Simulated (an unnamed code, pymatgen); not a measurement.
## Powder pattern of AsC2N

Space group P6/mmm (no. 191), a = 3.0662 Å, c = 8.1564 Å.

| site | atom | x | y | z |
| --- | --- | --- | --- | --- |
| 1b | As | 0 | 0 | 1/2 |
| 1a | N | 0 | 0 | 0 |
| 2c | C | 2/3 | 1/3 | 0 |

The structure is made up (other elements in a known structure type) and was relaxed with DFT (PBE) in that symmetry; it need not be stable.

Q: Which lines appear with Cu Kα1 X-rays, λ = 1.54056 Å between 5° and 80°, and how strong are they (lines of intensity 0.1 or more; no thermal factor)?

```csv
2θ (°),d (Å),I,hkl
10.838,8.1564,40.6,001
21.775,4.0782,100.0,002
32.917,2.7188,4.3,003
33.726,2.6554,45.4,100
35.524,2.5249,67.5,101
40.504,2.2253,54.3,102
44.390,2.0391,12.7,004
47.843,1.8997,28.9,103
56.354,1.6313,1.3,005
56.886,1.6173,19.5,104
60.323,1.5331,13.9,110
61.492,1.5067,6.2,111
64.927,1.4350,21.8,112
67.309,1.3899,10.4,105
69.032,1.3594,3.0,006
70.453,1.3354,4.4,113
70.924,1.3277,4.9,200
72.002,1.3104,8.6,201
75.199,1.2625,8.3,202
77.894,1.2254,12.6,114
79.073,1.2100,7.3,106
```

The strongest lines are 002 at 21.77°, 101 at 35.52° and 102 at 40.50°. Calculated with pymatgen: kinematic powder X-ray diffraction, neutral independent atoms without anomalous dispersion, Lorentz-polarisation factor of an unpolarised beam without monochromator.

Intensity goes as |F|² × multiplicity × Lorentz-polarisation factor, with F = Σ f exp(−B s²) × Σ exp 2πi(hx + ky + lz) over the elements, s = sin θ/λ (f in electrons):

| hkl | s (Å⁻¹) | As: f·T × phase sum | N: f·T × phase sum | C: f·T × phase sum | abs F | m | LP | I |
| --- | --- | --- | --- | --- | --- | --- | --- | --- |
| 002 | 0.123 | 29.50 × (1.00) | 5.83 × (1.00) | 4.75 × (2.00) | 44.8 | 2 | 53.2 | 100.0 |
| 102 | 0.225 | 25.31 × (1.00) | 4.19 × (1.00) | 3.24 × (-1.00) | 26.3 | 12 | 14.0 | 54.3 |
| 004 | 0.245 | 24.56 × (1.00) | 3.89 × (1.00) | 3.00 × (2.00) | 34.5 | 2 | 11.4 | 12.7 |

For 002, |F| is 100 % of what all atoms in phase would give; for 102 it is 73 %.

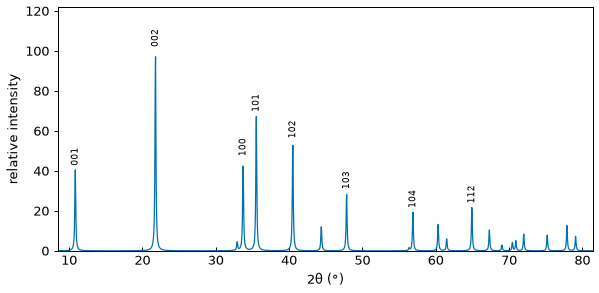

The lines, drawn with a common width; the strongest carry their indices.

Wall times of the underlying runs (AsC2N), all on 4 threads of Arm Neoverse V2, shared host:

| program | run | level | atoms | k-mesh | cutoff | wall time |
| --- | --- | --- | --- | --- | --- | --- |
| pymatgen | X-ray powder pattern | – | – | – | – | 1.8 s |
| unnamed code | cell relaxation | PBE | 4 | 10×10×4 | 420 eV | 9.3 s |

[Logs are printed without paths, hosts, clocks, repeated set-up lines and the standing remarks that a program may print on its own settings, such as how far it seeks lower states.]

[A formula made up here can match a known compound.]
